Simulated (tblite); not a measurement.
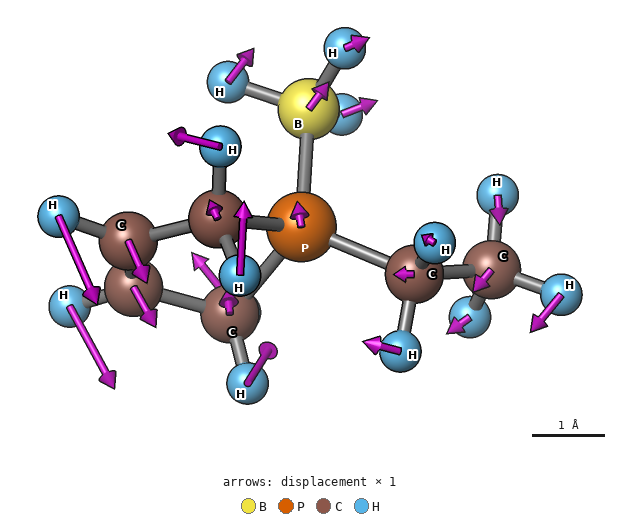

This is a relaxation of C₆H₁₄BP. The starting structure is drawn; purple arrows show the displacements, at their true length. The two geometries are superimposed by the best rigid fit.

A ball-and-stick model, seen at a tilt.

Theory: GFN2-xTB geometry optimisation, gas phase (tblite). 

Q: Describe the change and its energy.

A: The largest move after the best rigid fit is that of an H atom, 1.52 Å. Largest moves by element: H 1.52 Å, C 0.74 Å, B 0.51 Å, P 0.41 Å. Some distances before and after: B–P 1.867 → 1.920 Å, C–P 1.807 → 1.853 Å, C–H 1.123 → 1.079 Å, C–C 1.289 → 1.321 Å. Bond angles that change, for instance: C–P–C 113.0° → 102.4°, C–P–C 110.6° → 100.9°, P–B–H 114.6° → 105.1°. The energy falls by 69.9 kJ/mol in 110 geometry steps. Cost: 1.5 s on 1 thread of Arm Neoverse N1 (shared host).
